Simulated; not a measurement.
# Cl3H2NTi: molecular dynamics, part 2 of 2

Aim: follow the molecule's vibrations and see whether its bonds hold. The start is relaxed first. Runs: 150 steps of 0.5 fs at constant energy, with velocities drawn for 1500 K; 150 steps of 0.5 fs at constant energy, with velocities drawn for 300 K.

RKS B3LYP-D4/def2-SVP. Earlier steps stand in the parts before.

## (6) Positions and forces

Extended XYZ, with forces in eV/Å:

```xyz
7
time_fs=9.5 T=732 dE=0.4971
Ti   -0.008   -0.008    0.028    1.255   -0.304    1.940
N     0.066    0.006    1.964   -0.497   -0.074   -3.132
H    -0.951   -0.039    1.985   -0.638   -0.047    0.860
H     0.446    0.096    2.897    0.298    0.045    0.028
Cl    2.106    0.052   -0.619   -0.656   -0.084    0.085
Cl   -1.022    1.809   -0.666   -0.056   -0.110    0.030
Cl   -1.108   -1.842   -0.643    0.294    0.574    0.190
7
time_fs=19.0 T=591 dE=0.5883
Ti   -0.005   -0.013    0.057    0.834   -0.537    0.810
N     0.053    0.029    1.941   -1.093    0.054   -1.964
H    -0.955    0.202    1.974   -0.809    0.259   -0.090
H     0.199   -0.094    2.927    1.194   -0.275    0.550
Cl    2.095    0.073   -0.641   -0.676   -0.172    0.176
Cl   -0.993    1.825   -0.666   -0.011   -0.333    0.151
Cl   -1.117   -1.884   -0.652    0.561    1.002    0.366
7
time_fs=28.0 T=1052 dE=0.2901
Ti    0.011   -0.027    0.095   -0.324   -0.306   -2.815
N    -0.039    0.053    1.860    0.623   -0.455    1.208
H    -0.927    0.478    2.084   -0.503    0.267    0.785
H     0.505   -0.327    2.643   -0.352    0.276   -0.194
Cl    2.071    0.090   -0.658   -0.145   -0.241    0.244
Cl   -0.966    1.834   -0.662    0.065   -0.554    0.306
Cl   -1.114   -1.902   -0.653    0.635    1.014    0.466
7
time_fs=37.5 T=1007 dE=0.3186
Ti    0.021   -0.045    0.091   -1.699    0.268   -2.507
N    -0.156    0.077    1.849    0.684   -0.086    1.532
H    -0.630    0.648    2.547   -0.071   -0.057   -0.082
H     0.670   -0.395    2.243   -0.181    0.029    0.362
Cl    2.042    0.102   -0.671    0.591   -0.235    0.131
Cl   -0.937    1.830   -0.651    0.125   -0.680    0.246
Cl   -1.095   -1.897   -0.643    0.551    0.761    0.318
7
time_fs=47.0 T=556 dE=0.6116
Ti    0.002   -0.059    0.048   -1.617    1.035    1.405
N    -0.239    0.105    1.929    2.531   -1.448   -1.270
H    -0.263    0.634    2.792   -0.660    0.651   -0.024
H     0.657   -0.454    2.105   -0.959    0.163   -0.032
Cl    2.026    0.109   -0.680    0.646   -0.244    0.034
Cl   -0.904    1.811   -0.635   -0.117   -0.301   -0.086
Cl   -1.064   -1.875   -0.626    0.175    0.145   -0.028
7
time_fs=56.0 T=631 dE=0.5642
Ti   -0.041   -0.055    0.025    0.169    1.039    2.482
N    -0.230    0.097    1.956    2.070   -2.401   -2.225
H    -0.286    0.812    2.675    0.138   -0.010    0.022
H     0.484   -0.704    2.183   -1.553    1.747    0.321
Cl    2.025    0.109   -0.688    0.184   -0.290    0.135
Cl   -0.877    1.786   -0.621   -0.639    0.651   -0.400
Cl   -1.030   -1.851   -0.611   -0.369   -0.736   -0.335
7
time_fs=65.5 T=930 dE=0.3704
Ti   -0.083   -0.035    0.040    1.992   -0.588    0.817
N    -0.160    0.038    1.872    0.350   -1.550    2.551
H    -0.313    0.938    2.337    0.033    0.007   -0.153
H    -0.012   -0.698    2.682   -0.355    1.631   -2.331
Cl    2.028    0.102   -0.693   -0.289   -0.258    0.240
Cl   -0.864    1.777   -0.616   -1.144    1.772   -0.685
Cl   -1.003   -1.842   -0.602   -0.587   -1.014   -0.438
7
time_fs=75.0 T=564 dE=0.6076
Ti   -0.091   -0.024    0.068    2.102   -1.287   -1.646
N    -0.086   -0.028    1.837   -1.736   -0.392    3.207
H    -0.266    0.994    1.879    0.188   -0.060    0.788
H    -0.591   -0.512    2.670    1.339    1.004   -1.879
Cl    2.025    0.090   -0.692   -0.439   -0.179    0.300
Cl   -0.877    1.808   -0.627   -1.006    1.447   -0.507
Cl   -0.989   -1.856   -0.603   -0.447   -0.532   -0.263
```

On run 1: The temperature starts at 1500 K and averages 767 K in the second half, where it ranges from 425 to 1133 K; a mean near half the start is what vibrations about a minimum give, since they share energy equally between motion and strain. The total energy strays from its start by at most 0.47 meV/atom, 0.6 % of the mean kinetic energy, which is good for a step of 0.5 fs. No bond forms or breaks.

## (7) Run 2

150 steps of 0.5 fs at constant energy, with velocities drawn for 300 K, from the relaxed start.

Input file input.yaml:

```yaml
crystal:
  periodic: [false, false, false]
  atoms:
    - { symbol: Ti, position_ang: [0.00795, -0.008467, 0.029331] }
    - { symbol: "N", position_ang: [0.015312, -0.019302, 1.862546] }
    - { symbol: H, position_ang: [-0.793455, -0.260429, 2.435268] }
    - { symbol: H, position_ang: [0.812727, 0.257687, 2.434308] }
    - { symbol: Cl, position_ang: [2.102909, 0.028001, -0.594627] }
    - { symbol: Cl, position_ang: [-1.051362, 1.789013, -0.665899] }
    - { symbol: Cl, position_ang: [-1.091781, -1.786502, -0.628527] }
basis:
  gaussian: { orbitals: def2-SVP }
hamiltonian:
  xc: b3lyp
  dispersion: d4
md:
  timestep: 0.5
  n_steps: 150
  ensemble: nve
  temperature: 300.0
  initial_velocities: maxwell_boltzmann
  seed: 832815
```

Started as:

```sh
$ dft run input.yaml --threads 2 --pin off --max-ram 3072MiB --backend cpu --events-out ev --progress --plain --runs-dir out
```

Output (excerpt; [...] marks lines left out):

```text
Warning: RAYON_NUM_THREADS=2 ignored (pool sized by the plan → 2); use --threads N
[...]
Functional definition: B3LYP
[...]
1184 factors; integrals over basis functions are off by at most 2.9e-4 eV
[...]
mean field -62198.07364809 eV, -2285.7370471987 hartree, gradient 1.1e-5 eV, S^2 0.000000; 0 other end points of the search recorded, 0 dependent functions left out
[...]
reference -62198.07400841 eV, -2285.7370604404 hartree; 41, 41 occupied and 68, 68 virtual orbitals, 1184 factors
md step     0: t =     0.00 fs  T =   300.0 K  F+E_penalty+E_count = -62198.48154694 eV  E_kin = 0.193890 eV  conserved = -62198.28765694 eV  (31 SCF iters)
[...]
md step    19: t =     9.50 fs  T =   216.9 K  F+E_penalty+E_count = -62198.42778083 eV  E_kin = 0.140162 eV  conserved = -62198.28761903 eV  (28 SCF iters, 3 dispersion substeps)
[...]
md step    38: t =    19.00 fs  T =   158.2 K  F+E_penalty+E_count = -62198.38984697 eV  E_kin = 0.102228 eV  conserved = -62198.28761935 eV  (28 SCF iters, 3 dispersion substeps)
[...]
md step    57: t =    28.50 fs  T =   149.2 K  F+E_penalty+E_count = -62198.38401823 eV  E_kin = 0.096400 eV  conserved = -62198.28761826 eV  (28 SCF iters, 3 dispersion substeps)
[...]
md step    74: t =    37.00 fs  T =   148.2 K  F+E_penalty+E_count = -62198.38336756 eV  E_kin = 0.095782 eV  conserved = -62198.28758516 eV  (28 SCF iters, 3 dispersion substeps)
md step    75: t =    37.50 fs  T =   149.2 K  F+E_penalty+E_count = -62198.38402272 eV  E_kin = 0.096396 eV  conserved = -62198.28762666 eV  (29 SCF iters, 3 dispersion substeps)
```

## (8) More of the same log: dynamics from the start

Output, continued (excerpt; [...] marks lines left out):

```text
md step    76: t =    38.00 fs  T =   148.0 K  F+E_penalty+E_count = -62198.38325890 eV  E_kin = 0.095626 eV  conserved = -62198.28763248 eV  (28 SCF iters, 3 dispersion substeps)
[...]
md step    94: t =    47.00 fs  T =    72.7 K  F+E_penalty+E_count = -62198.33458189 eV  E_kin = 0.046964 eV  conserved = -62198.28761801 eV  (28 SCF iters, 3 dispersion substeps)
[...]
md step   112: t =    56.00 fs  T =    27.9 K  F+E_penalty+E_count = -62198.30559542 eV  E_kin = 0.018030 eV  conserved = -62198.28756563 eV  (28 SCF iters, 3 dispersion substeps)
[...]
md step   130: t =    65.00 fs  T =   119.5 K  F+E_penalty+E_count = -62198.36477487 eV  E_kin = 0.077228 eV  conserved = -62198.28754693 eV  (29 SCF iters, 3 dispersion substeps)
[...]
md step   150: t =    75.00 fs  T =   154.8 K  F+E_penalty+E_count = -62198.38765659 eV  E_kin = 0.100059 eV  conserved = -62198.28759763 eV  (32 SCF iters, 3 dispersion substeps)
Total energy: -62198.38801589 eV, -2285.7486000022 hartree
Atom 0 at     0.006904    -0.092230     0.001627 Å, force    -0.195033     0.835622     0.746266 eV/Å
Atom 1 at     0.073748     0.037450     1.856437 Å, force     0.051153    -0.299387    -0.668355 eV/Å
Atom 2 at    -0.702736    -0.025440     2.506357 Å, force    -0.296768    -0.043728     0.029364 eV/Å
Atom 3 at     0.937434     0.205601     2.365706 Å, force     0.164656     0.076422    -0.026559 eV/Å
Atom 4 at     2.096232     0.167816    -0.555342 Å, force     0.139717    -0.299792    -0.131658 eV/Å
Atom 5 at    -0.968575     1.779825    -0.665495 Å, force    -0.035995    -0.327061     0.022142 eV/Å
Atom 6 at    -1.195693    -1.831651    -0.628464 Å, force     0.172271     0.057925     0.028799 eV/Å
Dipole moment:     0.097664    -0.065702     0.608734 e Å
```

Run time: 10 min. Hardware: 2 threads of Arm Neoverse V1, shared host; peak memory 0.29 GiB.

## (9) The trajectory

The trajectory, every 8 steps (energies from step 0):

| time (fs) | T (K) | potential energy change (meV/atom) | total energy change (meV/atom) |
| --- | --- | --- | --- |
| 0.0 | 300 | 0.0 | 0.00 |
| 4.0 | 276 | 2.2 | 0.01 |
| 8.0 | 227 | 6.8 | 0.02 |
| 12.0 | 182 | 10.9 | 0.03 |
| 16.0 | 159 | 13.1 | 0.03 |
| 20.0 | 152 | 13.7 | 0.02 |
| 24.0 | 152 | 13.7 | 0.01 |
| 28.0 | 149 | 14.0 | 0.01 |
| 32.0 | 147 | 14.1 | 0.02 |
| 36.0 | 144 | 14.4 | 0.03 |
| 40.0 | 129 | 15.8 | 0.03 |
| 44.0 | 101 | 18.4 | 0.02 |
| 48.0 | 59 | 22.2 | 0.01 |
| 52.0 | 27 | 25.3 | 0.01 |
| 56.0 | 28 | 25.1 | 0.01 |
| 60.0 | 59 | 22.3 | 0.02 |
| 64.0 | 104 | 18.1 | 0.03 |
| 68.0 | 140 | 14.8 | 0.02 |
| 72.0 | 154 | 13.5 | 0.01 |
| 75.0 | 155 | 13.4 | 0.01 |

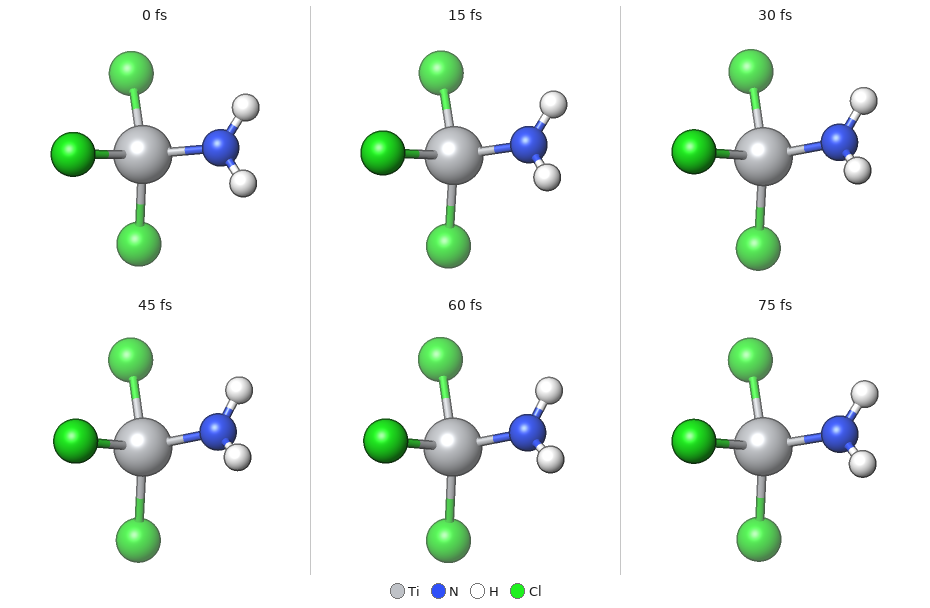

The system at six times, viewed from a chosen angle. Sticks join atoms within a bonding distance in each frame.

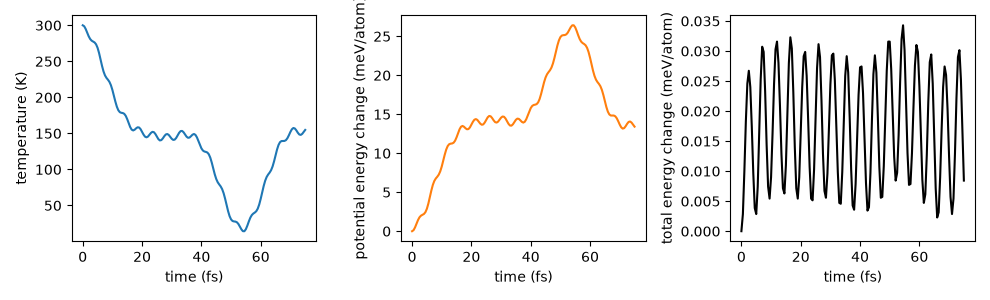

Traces against time; each panel has its own scale.

## (10) Frames from the trajectory

Positions (Å) and forces (eV/Å):

```xyz
7
time_fs=9.5 T=217 dE=0.0538
Ti    0.019   -0.054    0.033   -0.626    0.949   -0.881
N     0.047    0.018    1.832   -0.028   -0.071    0.817
H    -0.789   -0.105    2.404   -0.011   -0.023    0.043
H     0.854    0.273    2.400   -0.003    0.002    0.002
Cl    2.084    0.063   -0.578    0.461   -0.094   -0.154
Cl   -1.039    1.807   -0.667    0.265   -0.568    0.186
Cl   -1.115   -1.797   -0.635   -0.058   -0.195   -0.013
7
time_fs=19.0 T=158 dE=0.0917
Ti    0.020   -0.083    0.023   -0.772    1.347   -0.182
N     0.074    0.049    1.842   -0.060   -0.157    0.101
H    -0.776    0.035    2.406    0.047   -0.024    0.097
H     0.902    0.296    2.385   -0.091   -0.012    0.018
Cl    2.076    0.095   -0.564    0.611   -0.161   -0.237
Cl   -1.020    1.812   -0.663    0.308   -0.772    0.211
Cl   -1.138   -1.812   -0.642   -0.042   -0.221   -0.007
7
time_fs=28.0 T=149 dE=0.0979
Ti    0.008   -0.089    0.010   -0.396    1.132    0.625
N     0.094    0.070    1.860   -0.099   -0.198   -0.522
H    -0.727    0.142    2.456   -0.202   -0.077    0.025
H     0.926    0.316    2.392    0.127   -0.010   -0.081
Cl    2.082    0.122   -0.557    0.346   -0.224   -0.202
Cl   -0.997    1.799   -0.656    0.145   -0.588    0.106
Cl   -1.162   -1.831   -0.649    0.080   -0.034    0.049
7
time_fs=37.5 T=149 dE=0.0975
Ti   -0.011   -0.077    0.007    0.263    0.228    0.605
N     0.103    0.082    1.856   -0.090   -0.223   -0.729
H    -0.700    0.191    2.468   -0.124   -0.038    0.134
H     0.976    0.316    2.325    0.007   -0.009    0.045
Cl    2.096    0.145   -0.554   -0.081   -0.274   -0.102
Cl   -0.968    1.773   -0.645   -0.233    0.029   -0.113
Cl   -1.185   -1.851   -0.655    0.257    0.286    0.161
7
time_fs=47.0 T=73 dE=0.1470
Ti   -0.025   -0.060    0.013    0.788   -0.863   -0.283
N     0.102    0.083    1.823   -0.012   -0.106    0.270
H    -0.664    0.185    2.481   -0.175   -0.043    0.104
H     0.998    0.294    2.260    0.034   -0.018    0.046
Cl    2.108    0.162   -0.553   -0.366   -0.295   -0.026
Cl   -0.946    1.748   -0.638   -0.653    0.790   -0.365
Cl   -1.201   -1.864   -0.657    0.385    0.534    0.254
7
time_fs=56.0 T=28 dE=0.1760
Ti   -0.026   -0.058    0.015    0.842   -1.107   -0.662
N     0.095    0.078    1.810    0.038   -0.159    0.455
H    -0.651    0.136    2.491   -0.292   -0.014    0.224
H     1.004    0.255    2.227    0.156    0.033    0.155
Cl    2.111    0.171   -0.553   -0.399   -0.308   -0.008
Cl   -0.938    1.742   -0.639   -0.759    0.980   -0.428
Cl   -1.208   -1.865   -0.653    0.414    0.575    0.265
7
time_fs=65.5 T=128 dE=0.1115
Ti   -0.013   -0.073    0.007    0.403   -0.246    0.134
N     0.085    0.065    1.835    0.046   -0.282   -0.384
H    -0.670    0.059    2.509   -0.231   -0.006    0.192
H     0.993    0.216    2.264    0.098    0.061    0.171
Cl    2.106    0.173   -0.553   -0.205   -0.318   -0.050
Cl   -0.948    1.756   -0.649   -0.451    0.400   -0.236
Cl   -1.206   -1.853   -0.643    0.340    0.391    0.173
7
time_fs=75.0 T=155 dE=0.0939
Ti    0.007   -0.092    0.002   -0.195    0.836    0.746
N     0.074    0.037    1.856    0.051   -0.299   -0.668
H    -0.703   -0.025    2.506   -0.297   -0.044    0.029
H     0.937    0.206    2.366    0.165    0.076   -0.027
Cl    2.096    0.168   -0.555    0.140   -0.300   -0.132
Cl   -0.969    1.780   -0.665   -0.036   -0.327    0.022
Cl   -1.196   -1.832   -0.628    0.172    0.058    0.029
```

On run 2: The temperature starts at 300 K and averages 93 K in the second half, where it ranges from 14 to 157 K. The total energy strays from its start by at most 0.03 meV/atom, 0.3 % of the mean kinetic energy, which is good for a step of 0.5 fs. No bond forms or breaks.

## (11) Outcome

What follows sums up all 2 parts.

```
                                 quantity                                    value
                  relaxation of the start                  4 moves, 1.289 eV lower
                            run 1: length                      150 steps of 0.5 fs
  run 1: temperature, first and last step                           1500 and 564 K
          run 1: temperature, second half           mean 767 K, from 425 to 1133 K
     run 1: potential energy, second half  +68 meV/atom from this run's first step
run 1: largest change of the total energy                            0.47 meV/atom
            run 1: bonds formed or broken                                        0
                            run 2: length                      150 steps of 0.5 fs
  run 2: temperature, first and last step                            300 and 155 K
          run 2: temperature, second half              mean 93 K, from 14 to 157 K
     run 2: potential energy, second half  +19 meV/atom from this run's first step
run 2: largest change of the total energy                            0.03 meV/atom
            run 2: bonds formed or broken                                        0
```

Mean temperatures of the second halves: 767 K, 93 K. No bond formed or broke in any run. 75 fs on 7 atoms is far too short and small for converged averages. The nuclei move classically, without zero-point motion, which matters most for hydrogen.
